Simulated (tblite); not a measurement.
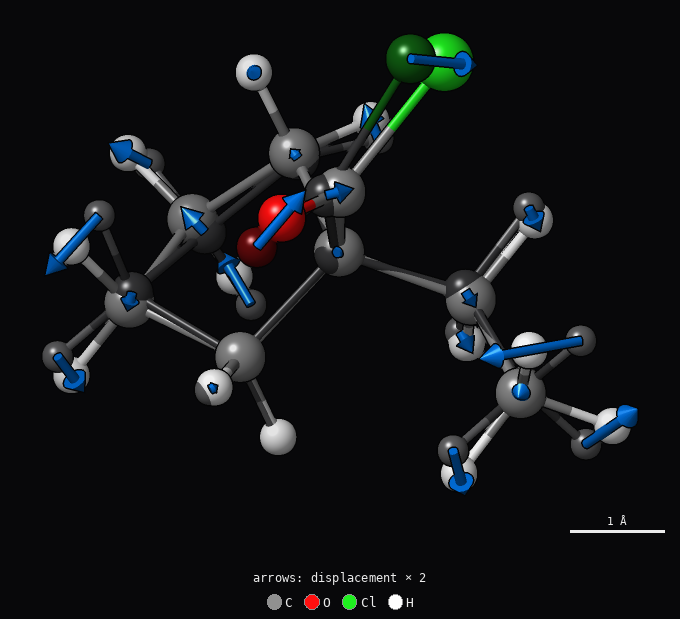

A relaxation of C8H13ClO. The starting structure is drawn faded, the final one solid; blue arrows show the displacements, 2 times their true length. The two geometries are superimposed by the best rigid fit.

The picture is a ball-and-stick view, seen at a tilt.

All numbers below come from GFN2-xTB geometry optimisation, gas phase (tblite 0.8.0). 

Question: Describe the change and its energy.

Answer: Over 91 geometry steps the energy falls by 88.0 kJ/mol. The atom that moves furthest after the best rigid fit is an H atom (0.65 Å). By element the largest moves are H 0.65 Å, Cl 0.51 Å, O 0.42 Å, C 0.20 Å. Among the contacts that change: C–O 1.252 → 1.184 Å, C–C 1.484 → 1.539 Å, C–H 1.125 → 1.091 Å, C–C 1.518 → 1.545 Å. Bond angles that change, for instance: C–C–O 118.1° → 129.2°, C–C–Cl 120.8° → 112.3°, C–C–C 104.1° → 111.1°. Groups turn about C–C by about 30°.
